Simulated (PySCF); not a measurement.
**Run report: C$_{4}$H$_{7}$O$_{2}$P, excited-state calculation**

The run: excited-state calculation of C$_{4}$H$_{7}$O$_{2}$P. Method and program: TDDFT CAM-B3LYP/def2-SVPD, vertical, gas phase, core orbitals frozen in the response (PySCF 2.14.0).

The geometry comes from this level: GFN2-xTB, normal-mode sample at 600 K. It belongs to a series of runs on one base structure; here: normal-mode sample 4 at 600 K.

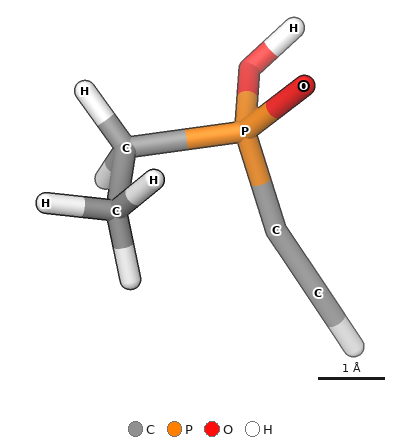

Figure 1. The structure (stick view, seen at a tilt). Bond lengths as drawn: C–C 1.24 to 1.60 Å, C–H 1.07 to 1.17 Å, C–P 1.70 to 1.84 Å, H–O 0.94 Å and O–P 1.50 to 1.69 Å.

**Input**
```
{"job": {"kind": "uv", "xc": "CAM-B3LYP", "basis": "def2-SVPD", "nstates": 5, "ntriplets": 2}, "charge": 0, "multiplicity": 1}
C      1.701791    -2.183986     0.501906
C      1.146996    -1.079010     0.363271
P      0.754645     0.576722     0.381250
O      1.023292     1.372603     1.622018
O      1.870204     1.161206    -0.743870
C     -0.812072     0.588955    -0.586898
C     -1.915173    -0.024051     0.390323
H      2.259436    -3.166566     0.517862
H      2.421646     1.733779    -0.237633
H     -0.547386    -0.071693    -1.512255
H     -1.139054     1.515735    -1.010002
H     -2.910064     0.288899    -0.030280
H     -1.865070     0.558944     1.336288
H     -1.789645    -1.136822     0.383452
```

The first line tells a small driver script what to run in PySCF; the rest is the geometry in Å.

Hardware: 1 CPU thread, shared host.

Run as:
```bash
OMP_NUM_THREADS=1 python <driver script> task.json out
```

**The program's output**
```
coarse grid: 12480 points
cycle   1  E = -647.6061666908  dE =  9.922e-01  |g| = 1.044e+00  |ddm| = 7.611e+00
cycle   2  E = -647.2627226095  dE =  3.434e-01  |g| = 1.695e+00  |ddm| = 2.826e+00
cycle   3  E = -647.8232248676  dE = -5.605e-01  |g| = 2.104e-01  |ddm| = 1.557e+00
cycle   4  E = -647.8307770613  dE = -7.552e-03  |g| = 9.373e-02  |ddm| = 3.365e-01
cycle   5  E = -647.8323135365  dE = -1.536e-03  |g| = 2.466e-02  |ddm| = 1.447e-01
cycle   6  E = -647.8324437467  dE = -1.302e-04  |g| = 8.361e-03  |ddm| = 4.774e-02
cycle   7  E = -647.8324588551  dE = -1.511e-05  |g| = 3.803e-03  |ddm| = 1.689e-02
cycle   8  E = -647.8324624206  dE = -3.565e-06  |g| = 5.586e-04  |ddm| = 6.656e-03
final grid: 116784 points
cycle   9  E = -647.9398470246  dE = -2.487e-05  |g| = 2.424e-03  |ddm| = 8.658e-02
cycle  10  E = -647.9398467328  dE =  2.917e-07  |g| = 2.872e-03  |ddm| = 9.141e-03
cycle  11  E = -647.9398485396  dE = -1.807e-06  |g| = 6.484e-04  |ddm| = 3.381e-03
cycle  12  E = -647.9398486185  dE = -7.896e-08  |g| = 2.198e-04  |ddm| = 1.045e-03
cycle  13  E = -647.9398486291  dE = -1.053e-08  |g| = 9.141e-05  |ddm| = 4.040e-04
cycle  14  E = -647.9398486309  dE = -1.840e-09  |g| = 1.911e-05  |ddm| = 1.382e-04
cycle  15  E = -647.9398486310  dE = -9.834e-11  |g| = 8.500e-06  |ddm| = 3.907e-05
```

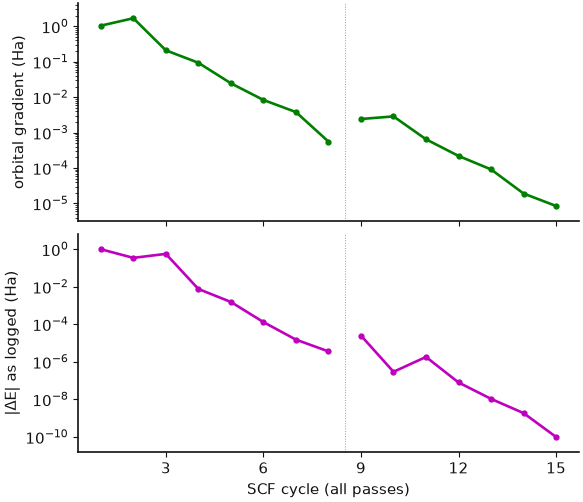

Figure 2. Convergence of the self-consistent field: orbital gradient and size of the energy change against the SCF cycle. The dotted line marks the change from a coarse to the final integration grid. The first 8 cycles use a coarse grid, the final grid takes over at cycle 9, and the field converges after 15 cycles in all.

```
converged SCF energy = -647.9398486310

Static polarisability (au): isotropic 78.241, principal 65.799 75.906 93.016

Singlet excitations
state   eV       nm        f      main configurations
  1   5.5016    225.4   0.00023   H-3->L 0.31, H->L 0.18, H->L+1 0.15
  2   5.7821    214.4   0.00493   H-2->L+1 0.38, H->L 0.26, H-3->L+1 0.13
  3   5.7951    213.9   0.00038   H->L+1 0.28, H-2->L 0.27, H-3->L 0.15
  4   6.3288    195.9   0.00881   H-1->L 0.73, H-3->L 0.12
  5   6.6359    186.8   0.01665   H->L 0.34, H-3->L 0.26, H-2->L 0.13

Triplet excitations (Tamm-Dancoff, eV): 4.4009 4.8900
```

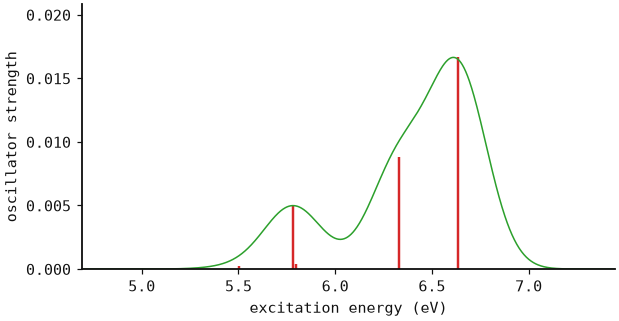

Figure 3. Computed excitations as sticks (degenerate states added up, dark ones marked on the axis), with a Gaussian envelope of 0.35 eV full width at half maximum, scaled to the tallest. Of the 5 states the lowest lies at 5.50 eV (f = 0.000); the strongest line is at 6.64 eV, or 187 nm (f = 0.017).

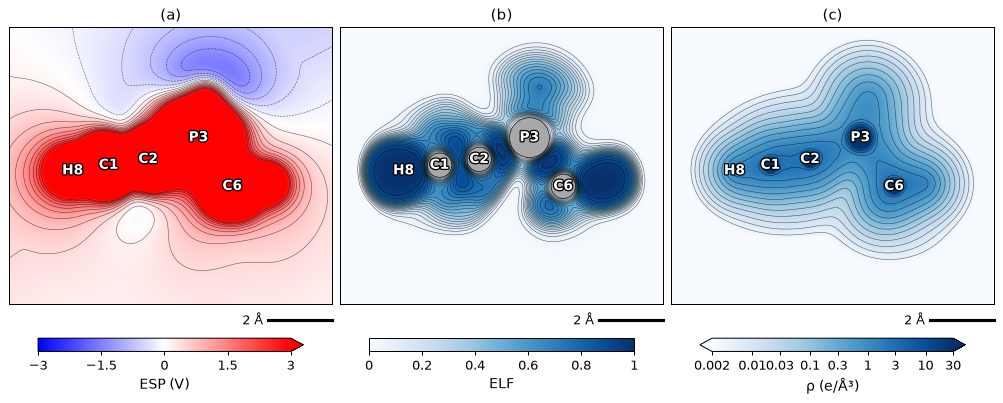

Figure 4. (a) electrostatic potential; (b) electron localisation function; (c) electron density on the plane of atoms C2, P3 and C6. Grey discs, where drawn, cover atomic cores. The section cuts through C, P and H sites.

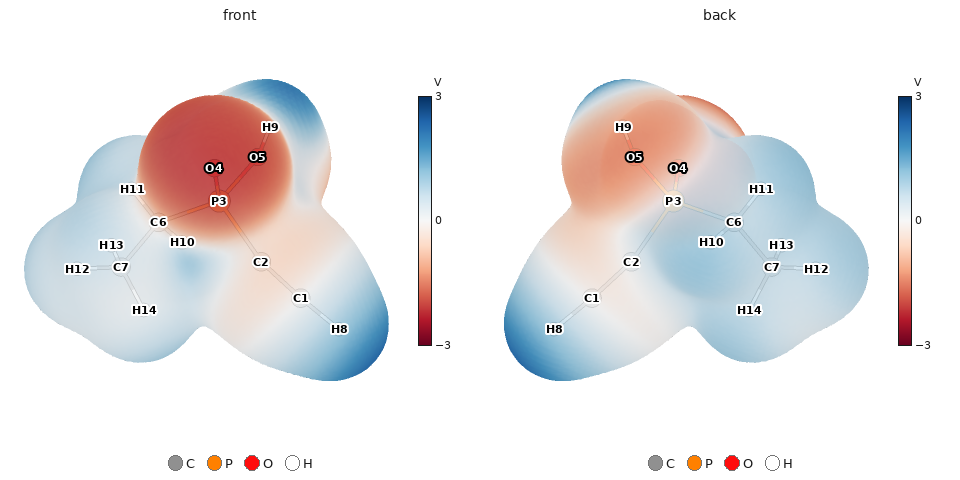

Figure 5. The molecular electrostatic potential painted on the density surface at 0.002 e/bohr³, seen face on and from behind; red is negative and blue positive. Its dipole moment is 3.52 D.

**Key numbers**

| quantity | value |
| --- | --- |
| outcome | converged |
| total energy | −647.939849 hartree |
| HOMO | −9.73 eV |
| LUMO | −0.07 eV |
| dipole moment | 3.52 D |
| mean polarisability | 78.24 a.u. |
| lowest singlet excitation | 5.50 eV |
| wall time | 45 s |
| peak memory | 0.95 GiB |

Hardware used: one thread of Arm Neoverse V1. The machine was shared with other jobs.
